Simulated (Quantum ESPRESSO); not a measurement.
# Carriers in ZnSe, part 4 of 5

How do electrons and holes move in ZnSe? Find the band edges, their curvature and the transport coefficients against doping.

Quantum ESPRESSO 7.5; DFT PBEsol, scalar-relativistic, plane waves, GBRV ultrasoft pseudopotentials.

So far, gap on the ground-state mesh (eV): step 2 (a first look on a coarse mesh) 1.16; step 3 (relaxation) 1.24. The relaxed cell has a = 5.628 Å (conventional setting).

## Step 5: Bands over the whole zone

Transport needs the bands over the whole zone. They are solved at fixed density on 18×18×18 points, with empty bands.

nscf.in reads:

```
&control
  verbosity = 'high'
   calculation = 'nscf'
   prefix = 'x'
   outdir = './tmp'
   pseudo_dir = './pseudo'
/
&system
  nbnd = 21
   ibrav = 0
   nat = 2
   ntyp = 2
   ecutwfc = 45.0
   ecutrho = 270.0
   occupations = 'fixed'
/
&electrons
  diago_full_acc = .true.
  diago_thr_init = 1.0d-9
   conv_thr = 1.0d-12
   mixing_beta = 0.7
   electron_maxstep = 100
/
ATOMIC_SPECIES
 Se     78.9710  Se.upf
 Zn     65.3800  Zn.upf
CELL_PARAMETERS angstrom
     0.000000000    2.814095218    2.814095218
     2.814095218    0.000000000    2.814095218
     2.814095218    2.814095218    0.000000000
ATOMIC_POSITIONS crystal
 Se     0.000000000   0.000000000   0.000000000
 Zn     0.250000000   0.250000000   0.250000000
K_POINTS automatic
 18 18 18 0 0 0
```

Launch:

```sh
$ OMP_NUM_THREADS=1 mpirun -n 4 pw.x -nk 4 -in nscf.in > nscf.out
```

The program printed:

```text
[banner, memory and clock lines left out]
Program PWSCF v.7.5

     Atomic positions and unit cell read from directory:
     ./tmp/x.save/

     Message from routine setup:
     using ibrav=0 with symmetry is DISCOURAGED, use correct ibrav instead

     G-vector sticks info

     bravais-lattice index     =            0
     lattice parameter (alat)  =       7.5206  a.u.
     unit-cell volume          =     300.7758 (a.u.)^3
     number of atoms/cell      =            2
     number of atomic types    =            2
     number of electrons       =        26.00
     number of Kohn-Sham states=           21
     kinetic-energy cutoff     =      45.0000  Ry
     charge density cutoff     =     270.0000  Ry
     Exchange-correlation= SLA  PW   PSX  PSC
                           (   1   4  10   8   0   0   0)

     celldm(1)=   7.520603  celldm(2)=   0.000000  celldm(3)=   0.000000
     celldm(4)=   0.000000  celldm(5)=   0.000000  celldm(6)=   0.000000

     crystal axes: (cart. coord. in units of alat)
               a(1) = (   0.000000   0.707107   0.707107 )
               a(2) = (   0.707107   0.000000   0.707107 )
               a(3) = (   0.707107   0.707107   0.000000 )

     reciprocal axes: (cart. coord. in units 2 pi/alat)
               b(1) = ( -0.707107  0.707107  0.707107 )
               b(2) = (  0.707107 -0.707107  0.707107 )
               b(3) = (  0.707107  0.707107 -0.707107 )

     PseudoPot. # 1 for Se read from file:
     ./pseudo/Se.upf
     Pseudo is Ultrasoft + core correction, Zval =  6.0
     Using radial grid of  877 points,  6 beta functions with:
                l(1) =   0
                l(2) =   0
                l(3) =   1
                l(4) =   1
                l(5) =   2
                l(6) =   2
     Q(r) pseudized with  8 coefficients,  rinner =    1.300   1.300   1.300
                                                       1.300   1.300

     PseudoPot. # 2 for Zn read from file:
     ./pseudo/Zn.upf
     Pseudo is Ultrasoft, Zval = 20.0
     Using radial grid of  943 points,  6 beta functions with:
                l(1) =   0
                l(2) =   0
                l(3) =   1
                l(4) =   1
                l(5) =   2
                l(6) =   2
     Q(r) pseudized with  8 coefficients,  rinner =    1.100   1.100   1.100
                                                       1.100   1.100

     atomic species   valence    mass     pseudopotential
     Se                6.00    78.97100     Se( 1.00)
     Zn               20.00    65.38000     Zn( 1.00)

     24 Sym. Ops. (no inversion) found

   Cartesian axes

     site n.     atom                  positions (alat units)
         1        Se     tau(   1) = (   0.0000000   0.0000000   0.0000000  )
         2        Zn     tau(   2) = (   0.3535534   0.3535534   0.3535534  )

   Crystallographic axes

     site n.     atom                  positions (cryst. coord.)
         1        Se     tau(   1) = (  0.0000000  0.0000000  0.0000000  )
         2        Zn     tau(   2) = (  0.2500000  0.2500000  0.2500000  )

     number of k points=   195
                       cart. coord. in units 2pi/alat
        k(    1) = (   0.0000000   0.0000000   0.0000000), wk =   0.0003429
        k(    2) = (   0.0392837   0.0392837  -0.0392837), wk =   0.0027435
        k(    3) = (   0.0785674   0.0785674  -0.0785674), wk =   0.0027435
        k(    4) = (   0.1178511   0.1178511  -0.1178511), wk =   0.0027435
        k(    5) = (   0.1571348   0.1571348  -0.1571348), wk =   0.0027435
        k(    6) = (   0.1964186   0.1964186  -0.1964186), wk =   0.0027435
        [...]

                       cryst. coord.
        k(    1) = (   0.0000000   0.0000000   0.0000000), wk =   0.0003429
        k(    2) = (  -0.0000000  -0.0000000   0.0555556), wk =   0.0027435
        k(    3) = (  -0.0000000  -0.0000000   0.1111111), wk =   0.0027435
        k(    4) = (   0.0000000   0.0000000   0.1666667), wk =   0.0027435
        k(    5) = (  -0.0000000  -0.0000000   0.2222222), wk =   0.0027435
        k(    6) = (  -0.0000000  -0.0000000   0.2777778), wk =   0.0027435
        [...]

     Dense  grid:    22419 G-vectors     FFT dimensions: (  40,  40,  40)

     Smooth grid:    12195 G-vectors     FFT dimensions: (  36,  36,  36)

     Dynamical RAM for                 wfc:       0.49 MB

     Dynamical RAM for     wfc (w. buffer):       0.49 MB

     Dynamical RAM for           str. fact:       0.68 MB

     Dynamical RAM for           local pot:       0.00 MB

     Dynamical RAM for          nlocal pot:       0.84 MB

     Dynamical RAM for                qrad:       2.64 MB

     Dynamical RAM for          rho,v,vnew:       2.49 MB

     Dynamical RAM for           G-vectors:       1.38 MB

     Dynamical RAM for          h,s,v(r/c):       0.08 MB

     Dynamical RAM for          <psi|beta>:       0.01 MB

     Dynamical RAM for                 psi:       0.98 MB

     Dynamical RAM for                hpsi:       0.98 MB

     Dynamical RAM for                spsi:       0.98 MB

     Dynamical RAM for      wfcinit/wfcrot:       0.99 MB

     Dynamical RAM for           addusdens:      16.25 MB

     The potential is recalculated from file :
     ./tmp/x.save/charge-density

     Starting wfcs are   17 randomized atomic wfcs +    4 random wfcs

     Band Structure Calculation
     Davidson diagonalization with overlap

     Computing kpt #:     1  of    49 on this pool

     Computing kpt #:     2  of    49 on this pool

     Computing kpt #:     3  of    49 on this pool

     Computing kpt #:     4  of    49 on this pool

     Computing kpt #:     5  of    49 on this pool

     Computing kpt #:     6  of    49 on this pool

     Computing kpt #:     7  of    49 on this pool

     Computing kpt #:     8  of    49 on this pool

     Computing kpt #:     9  of    49 on this pool

     Computing kpt #:    10  of    49 on this pool

     Computing kpt #:    11  of    49 on this pool

     Computing kpt #:    12  of    49 on this pool

     Computing kpt #:    13  of    49 on this pool

     Computing kpt #:    14  of    49 on this pool

     Computing kpt #:    15  of    49 on this pool

     Computing kpt #:    16  of    49 on this pool

[...]
Computing kpt #:    42  of    49 on this pool

     Computing kpt #:    43  of    49 on this pool

     Computing kpt #:    44  of    49 on this pool

     Computing kpt #:    45  of    49 on this pool

     Computing kpt #:    46  of    49 on this pool

     Computing kpt #:    47  of    49 on this pool

     Computing kpt #:    48  of    49 on this pool

     Computing kpt #:    49  of    49 on this pool

     ethr =  1.00E-09,  avg # of iterations = 37.8

     End of band structure calculation

          k = 0.0000 0.0000 0.0000 (  1471 PWs)   bands (ev):

  -118.4569 -72.7846 -72.7846 -72.7846  -6.9238  -0.1305  -0.1305  -0.1305
     0.2615   0.2615   6.5075   6.5075   6.5075   7.7518  12.2372  12.2372
    12.2372  16.3203  18.0074  18.0074  19.4523

          k = 0.0393 0.0393-0.0393 (  1471 PWs)   bands (ev):

  -118.4569 -72.7846 -72.7846 -72.7846  -6.9024  -0.1301  -0.1270  -0.1270
     0.2611   0.2611   6.0927   6.4733   6.4733   8.1043  12.1957  12.2954
    12.2954  16.5416  17.7135  17.7135  19.2349

          k = 0.0786 0.0786-0.0786 (  1504 PWs)   bands (ev):

  -118.4570 -72.7849 -72.7847 -72.7847  -6.8396  -0.1276  -0.1171  -0.1171
     0.2600   0.2600   5.3426   6.3783   6.3783   8.6434  12.1619  12.4515
    12.4515  17.0715  17.2549  17.2549  18.8705

          k = 0.1179 0.1179-0.1179 (  1525 PWs)   bands (ev):

  -118.4570 -72.7849 -72.7848 -72.7848  -6.7403  -0.1185  -0.1026  -0.1026
     0.2593   0.2593   4.5390   6.2414   6.2414   9.0319  12.3097  12.6534
    12.6534  16.9291  16.9291  17.4037  18.9795

     [... levels at further points cut ...]
          k =-0.7071 0.3143-0.0000 (  1552 PWs)   bands (ev):

  -118.4570 -72.7851 -72.7850 -72.7849  -5.7987  -0.0170   0.0890   0.2061
     0.2441   0.5739   1.6779   3.6375   3.7145  11.6764  11.9863  13.6430
    14.2364  18.2782  20.4044  20.5752  21.2754

     highest occupied, lowest unoccupied level (ev):     6.5075    7.7518

     XML data file, pseudopotentials, collected wavefunctions
```

Elapsed: 31 s, on 4 MPI ranks of Arm Neoverse V1, shared host; peak memory 0.08 GiB; 2.1 min of CPU time.

This step gave:

- gap on the band mesh: 1.244 eV

## Step 6: Bands along a path

The levels are followed along a path through the zone.

A path through the symmetry points, for the eye.

bands.in, as its differences from nscf.in of step 5:

```diff
@@ -2,3 +2,3 @@
   verbosity = 'high'
-   calculation = 'nscf'
+   calculation = 'bands'
    prefix = 'x'
@@ -33,3 +33,12 @@
  Zn     0.250000000   0.250000000   0.250000000
-K_POINTS automatic
- 18 18 18 0 0 0
+K_POINTS crystal
+ 50
+   0.000000000  0.000000000  0.000000000 1
+  -0.062500000 -0.062500000  0.000000000 1
+  -0.125000000 -0.125000000  0.000000000 1
+  -0.187500000 -0.187500000  0.000000000 1
+  -0.250000000 -0.250000000  0.000000000 1
+  -0.312500000 -0.312500000  0.000000000 1
+  -0.375000000 -0.375000000  0.000000000 1
+  -0.437500000 -0.437500000  0.000000000 1
+      [... 42 more points cut here ...]
```

Launch:

```sh
$ OMP_NUM_THREADS=1 mpirun -n 4 pw.x -nk 4 -in bands.in > bands.out
```

The program printed:

```text
[banner, memory and clock lines left out]
Program PWSCF v.7.5

     Atomic positions and unit cell read from directory:
     ./tmp/x.save/

     Message from routine setup:
     using ibrav=0 with symmetry is DISCOURAGED, use correct ibrav instead

     G-vector sticks info

     bravais-lattice index     =            0
     lattice parameter (alat)  =       7.5206  a.u.
     unit-cell volume          =     300.7758 (a.u.)^3
     number of atoms/cell      =            2
     number of atomic types    =            2
     number of electrons       =        26.00
     number of Kohn-Sham states=           21
     kinetic-energy cutoff     =      45.0000  Ry
     charge density cutoff     =     270.0000  Ry
     Exchange-correlation= SLA  PW   PSX  PSC
                           (   1   4  10   8   0   0   0)

     celldm(1)=   7.520603  celldm(2)=   0.000000  celldm(3)=   0.000000
     celldm(4)=   0.000000  celldm(5)=   0.000000  celldm(6)=   0.000000

     crystal axes: (cart. coord. in units of alat)
               a(1) = (   0.000000   0.707107   0.707107 )
               a(2) = (   0.707107   0.000000   0.707107 )
               a(3) = (   0.707107   0.707107   0.000000 )

     reciprocal axes: (cart. coord. in units 2 pi/alat)
               b(1) = ( -0.707107  0.707107  0.707107 )
               b(2) = (  0.707107 -0.707107  0.707107 )
               b(3) = (  0.707107  0.707107 -0.707107 )

     PseudoPot. # 1 for Se read from file:
     ./pseudo/Se.upf
     Pseudo is Ultrasoft + core correction, Zval =  6.0
     Using radial grid of  877 points,  6 beta functions with:
                l(1) =   0
                l(2) =   0
                l(3) =   1
                l(4) =   1
                l(5) =   2
                l(6) =   2
     Q(r) pseudized with  8 coefficients,  rinner =    1.300   1.300   1.300
                                                       1.300   1.300

     PseudoPot. # 2 for Zn read from file:
     ./pseudo/Zn.upf
     Pseudo is Ultrasoft, Zval = 20.0
     Using radial grid of  943 points,  6 beta functions with:
                l(1) =   0
                l(2) =   0
                l(3) =   1
                l(4) =   1
                l(5) =   2
                l(6) =   2
     Q(r) pseudized with  8 coefficients,  rinner =    1.100   1.100   1.100
                                                       1.100   1.100

     atomic species   valence    mass     pseudopotential
     Se                6.00    78.97100     Se( 1.00)
     Zn               20.00    65.38000     Zn( 1.00)

     24 Sym. Ops. (no inversion) found

   Cartesian axes

     site n.     atom                  positions (alat units)
         1        Se     tau(   1) = (   0.0000000   0.0000000   0.0000000  )
         2        Zn     tau(   2) = (   0.3535534   0.3535534   0.3535534  )

   Crystallographic axes

     site n.     atom                  positions (cryst. coord.)
         1        Se     tau(   1) = (  0.0000000  0.0000000  0.0000000  )
         2        Zn     tau(   2) = (  0.2500000  0.2500000  0.2500000  )

     number of k points=    50
                       cart. coord. in units 2pi/alat
        k(    1) = (   0.0000000   0.0000000   0.0000000), wk =   0.0400000
        k(    2) = (   0.0000000   0.0000000  -0.0883883), wk =   0.0400000
        k(    3) = (   0.0000000   0.0000000  -0.1767767), wk =   0.0400000
        k(    4) = (  -0.0000000   0.0000000  -0.2651650), wk =   0.0400000
        k(    5) = (   0.0000000   0.0000000  -0.3535534), wk =   0.0400000
        k(    6) = (   0.0000000  -0.0000000  -0.4419417), wk =   0.0400000
        [...]

                       cryst. coord.
        k(    1) = (   0.0000000   0.0000000   0.0000000), wk =   0.0400000
        k(    2) = (  -0.0625000  -0.0625000   0.0000000), wk =   0.0400000
        k(    3) = (  -0.1250000  -0.1250000   0.0000000), wk =   0.0400000
        k(    4) = (  -0.1875000  -0.1875000   0.0000000), wk =   0.0400000
        k(    5) = (  -0.2500000  -0.2500000   0.0000000), wk =   0.0400000
        k(    6) = (  -0.3125000  -0.3125000   0.0000000), wk =   0.0400000
        [...]

     Dense  grid:    22419 G-vectors     FFT dimensions: (  40,  40,  40)

     Smooth grid:    12195 G-vectors     FFT dimensions: (  36,  36,  36)

     Dynamical RAM for                 wfc:       0.49 MB

     Dynamical RAM for     wfc (w. buffer):       0.49 MB

     Dynamical RAM for           str. fact:       0.68 MB

     Dynamical RAM for           local pot:       0.00 MB

     Dynamical RAM for          nlocal pot:       0.84 MB

     Dynamical RAM for                qrad:       2.64 MB

     Dynamical RAM for          rho,v,vnew:       2.49 MB

     Dynamical RAM for           G-vectors:       1.38 MB

     Dynamical RAM for          h,s,v(r/c):       0.08 MB

     Dynamical RAM for          <psi|beta>:       0.01 MB

     Dynamical RAM for                 psi:       0.98 MB

     Dynamical RAM for                hpsi:       0.98 MB

     Dynamical RAM for                spsi:       0.98 MB

     Dynamical RAM for      wfcinit/wfcrot:       0.99 MB

     Dynamical RAM for           addusdens:      16.25 MB

     The potential is recalculated from file :
     ./tmp/x.save/charge-density

     Starting wfcs are   17 randomized atomic wfcs +    4 random wfcs

     Band Structure Calculation
     Davidson diagonalization with overlap

     Computing kpt #:     1  of    13 on this pool

     Computing kpt #:     2  of    13 on this pool

     Computing kpt #:     3  of    13 on this pool

     Computing kpt #:     4  of    13 on this pool

     Computing kpt #:     5  of    13 on this pool

     Computing kpt #:     6  of    13 on this pool

     Computing kpt #:     7  of    13 on this pool

     Computing kpt #:     8  of    13 on this pool

     Computing kpt #:     9  of    13 on this pool

     Computing kpt #:    10  of    13 on this pool

     Computing kpt #:    11  of    13 on this pool

     Computing kpt #:    12  of    13 on this pool

     Computing kpt #:    13  of    13 on this pool

     ethr =  1.00E-09,  avg # of iterations = 36.7

     End of band structure calculation

          k = 0.0000 0.0000 0.0000 (  1471 PWs)   bands (ev):

  -118.4569 -72.7846 -72.7846 -72.7846  -6.9238  -0.1305  -0.1305  -0.1305
     0.2615   0.2615   6.5075   6.5075   6.5075   7.7518  12.2372  12.2372
    12.2372  16.3203  18.0074  18.0074  19.4523

          k = 0.0000 0.0000-0.0884 (  1487 PWs)   bands (ev):

  -118.4569 -72.7847 -72.7846 -72.7846  -6.8877  -0.1339  -0.1226  -0.1226
     0.2580   0.2634   5.9799   6.3830   6.3830   8.3163  11.9968  12.4223
    12.4223  16.6637  17.1659  18.0631  19.5941

          k = 0.0000 0.0000-0.1768 (  1515 PWs)   bands (ev):

  -118.4570 -72.7849 -72.7847 -72.7847  -6.7826  -0.1425  -0.0993  -0.0993
     0.2489   0.2690   5.1491   6.0590   6.0590   9.2250  11.4596  12.9285
    12.9285  15.8624  17.6784  18.2293  20.0188

          k =-0.0000 0.0000-0.2652 (  1523 PWs)   bands (ev):

  -118.4570 -72.7849 -72.7848 -72.7848  -6.6187  -0.1512  -0.0622  -0.0622
     0.2378   0.2773   4.3291   5.6345   5.6345  10.0405  10.8656  13.6574
    13.6574  14.9493  18.5037  18.9230  20.7231

     [... levels at further points cut ...]
          k = 0.0000 0.0000-0.7071 (  1524 PWs)   bands (ev):

  -118.4570 -72.7850 -72.7849 -72.7849  -5.8041  -0.1185   0.1366   0.1366
     0.3129   0.4441   1.6262   4.2204   4.2204   9.3005   9.8785  17.2522
    17.8268  17.8268  20.5238  20.9958  20.9958

     XML data file, pseudopotentials, collected wavefunctions
```

It took 8.4 s on 4 MPI ranks; peak memory 0.08 GiB.

The electronic bands at the labelled points (eV, zero at the Fermi or highest occupied level of the dense run; v1 is the highest filled band, c1 the lowest empty one):

| point | v3 | v2 | v1 | c1 | c2 | c3 | c4 |
| --- | --- | --- | --- | --- | --- | --- | --- |
| Γ | 0.00 | 0.00 | 0.00 | 1.24 | 5.73 | 5.73 | 5.73 |
| X | -4.88 | -2.29 | -2.29 | 2.79 | 3.37 | 10.74 | 11.32 |
| U | -4.86 | -3.24 | -1.88 | 3.45 | 5.57 | 8.99 | 9.28 |
| jump to K | -4.86 | -3.24 | -1.88 | 3.45 | 5.57 | 8.99 | 9.28 |
| Γ | 0.00 | 0.00 | 0.00 | 1.24 | 5.73 | 5.73 | 5.73 |
| L | -5.42 | -0.91 | -0.91 | 2.48 | 6.31 | 6.31 | 8.45 |
| W | -4.83 | -2.89 | -2.81 | 5.36 | 5.61 | 6.91 | 7.58 |
| X | -4.88 | -2.29 | -2.29 | 2.79 | 3.37 | 10.74 | 11.32 |

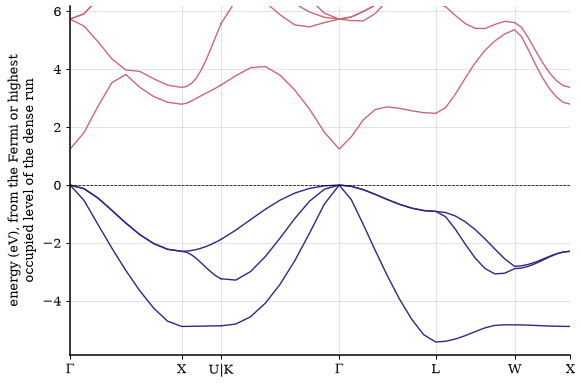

Electronic bands along the path; lines of filled and empty bands in two colours.

On this path the gap is direct, 1.24 eV, with the valence top at Γ and the conduction bottom at Γ.

[end of part 4 of 5]

[Launcher and loader lines and one remark on files are left out of these logs.]

[Logs are printed without paths, hosts, clocks, repeated set-up lines and the standing remarks that a program may print on its own settings, such as how far it seeks lower states.]

[Hosts, paths, dates, database ids (printed as entryN), source tags and the programs' standing remarks are cut or masked in the printed files.]
